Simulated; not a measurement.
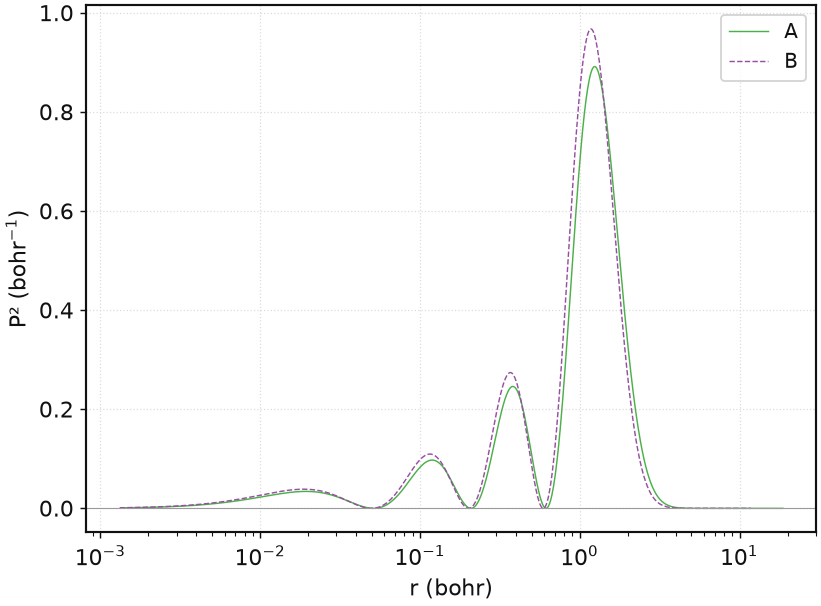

Two nuclei with the same 37 electrons, [Kr] 5s1 (high spin), were computed: Rb; Sr⁺. Method: scalar-relativistic Kohn-Sham, LB94 model potential, spin-polarised, spherical densities, finite nucleus; computed with the in-house radial solver.

The plot shows P² of the 4s down orbital in both runs (large components where relativistic).

Q: Which curve belongs to which run?

Answer: A is Rb (⟨r⟩ = 1.44 bohr, eigenvalue −37.0 eV); B is Sr⁺ (⟨r⟩ = 1.35 bohr, eigenvalue −53.2 eV). The larger nuclear charge pulls the orbital in.

Timing: of two timed runs behind this, the shorter took 6.8 s of wall time and the longer 18 s, on one thread (processor not recorded).
